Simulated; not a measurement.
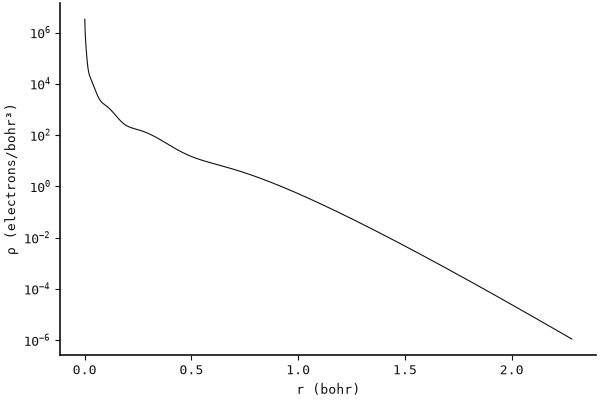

Am²³⁺ (Z = 95, 72 electrons); electrons: [Xe] 4f14 5d4. Method: scalar-relativistic Kohn-Sham, PBE, spin-unpolarised, spherical densities, point nucleus; computed with the in-house radial solver.

The plot shows the electron density ρ(r) on a logarithmic scale.

**What does the plot show?**

The density falls from 3.3×10⁶ electrons/bohr³ at the inner end (r = 0.00053 bohr) to 0.001 at r = 1.65 bohr, a common measure of the size of an atom or ion. The steps in the slope mark the shells; the radial density has its minima at 0.016, 0.071 and 0.20 bohr.

Timing: the run behind this took 0.23 s of wall time on one thread (processor not recorded).
